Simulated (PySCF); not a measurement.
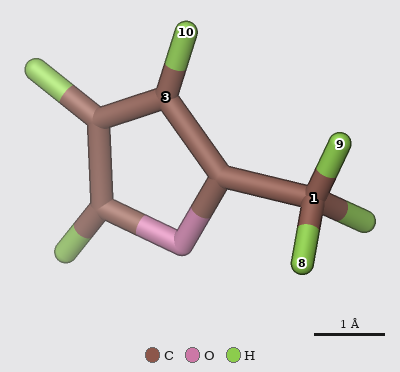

C₅H₆O, before the relaxation. A stick model, seen from a free direction.

The start comes from MMFF94s. Its atoms were then displaced at random by about 0.03 Å.

These are results of PBE0-D3(BJ)/def2-SVP geometry optimisation, gas phase (PySCF 2.14.0, density-fitted response routines), not measurements.

```xyz
12

C     1.9538    0.0787    0.1683
C     0.4094    0.0270    0.0275
C    -0.5207   -1.0144    0.1342
C    -1.6484   -0.4625   -0.0879
C    -1.5715    0.8490   -0.3639
O    -0.2565    1.2020   -0.2739
H     2.1855    0.8565    0.9486
H     2.3747    0.5253   -0.7988
H     2.3379   -0.7957    0.4560
H    -0.2156   -2.0393    0.4245
H    -2.7211   -0.9996   -0.0381
H    -2.2122    1.6902   -0.5453
```

> What does the optimiser find from here?

The largest move after the best rigid fit is that of C4, 0.099 Å. By element the largest moves are C 0.099 Å, H 0.096 Å, O 0.045 Å. Near-neighbour distances that change, for instance: C3–C4 1.275 → 1.431 Å, C4–H11 1.201 → 1.087 Å, C1–H9 0.997 → 1.098 Å, C1–C2 1.552 → 1.481 Å. Among the angles between lasting bonds that change: C3–C4–C5 114.1° → 105.8°, H8–C1–H9 116.3° → 108.3°, C5–C4–H11 119.8° → 126.6°. After 9 geometry steps the energy has fallen by 1.358 eV.

Final geometry:

```xyz
12

C     1.9060    0.1424    0.1649
C     0.4337    0.0355    0.0447
C    -0.4452   -1.0047    0.1551
C    -1.7475   -0.4620   -0.0867
C    -1.5572    0.8651   -0.3224
O    -0.2444    1.1712   -0.2437
H     2.1910    0.9028    0.9089
H     2.3685    0.4292   -0.7936
H     2.3281   -0.8220    0.4755
H    -0.1899   -2.0375    0.3818
H    -2.6979   -0.9904   -0.0826
H    -2.2297    1.6876   -0.5508
```

After the run, drawn alike:

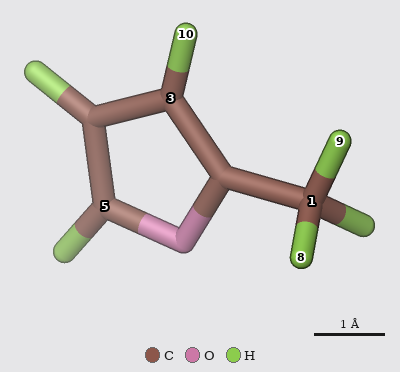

The PBE0-D3(BJ)/def2-SVP geometry optimisation behind this (12 atoms in its input) took 35 s of wall time on one thread of Arm Neoverse V2, with a peak memory of 0.46 GiB. The host was shared with other jobs.
